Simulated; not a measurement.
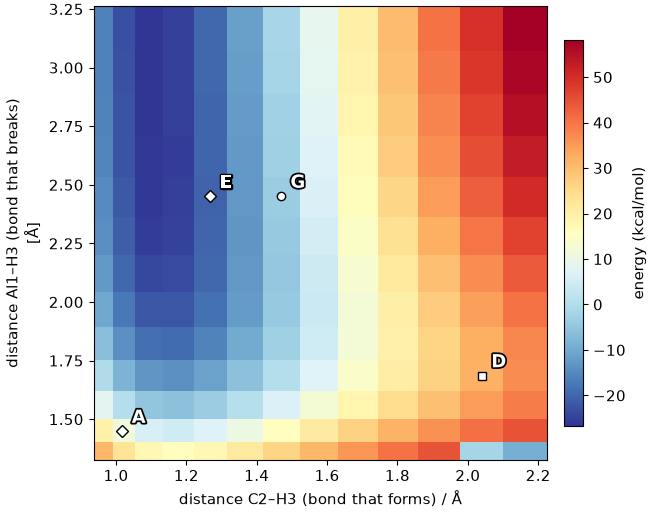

The reacting system CH₄AlCl (fragments CH₄AlCl where the first distance is long, AlCl + CH₄ where the second is long). First axis: distance C2–H3 (bond that forms). Second axis: distance Al1–H3 (bond that breaks). Relaxed at each point: all other coordinates. The scan uses a 13 × 13 grid. Points are written as (first, second). Energies: kcal/mol, counted from a guessed transition structure relaxed with its forming and breaking bonds held. Energies and slopes of some neighbouring points disagree (a jump in structure or state, or too coarse a mesh). The reference is spin-restricted, so regions where a bond is pulled apart into radicals lie too high. Level of theory: RKS SPW92 (LDA)/def2-SVP.

Drawn: one coloured cell a grid point, lettered points.

Is D the lowest point of the computed grid?

Answer. No. D lies 59 kcal/mol above the lowest grid point, which is at (1.091 Å, 3.168 Å).

Rank the lettered points by energy, lowest first.

Answer. E (−20 kcal/mol), G (−3.7 kcal/mol), A (12 kcal/mol), D (32 kcal/mol).

Cost: the run behind this (7 atoms in its input) took 14 min of wall time on one thread of Arm Neoverse V1. Command: `dft run input.yaml --threads 1 --pin off --max-ram 2560MiB --backend cpu --events-out ev --progress --plain --runs-dir out`. The host was shared, so the time is rough. The program was a development build.
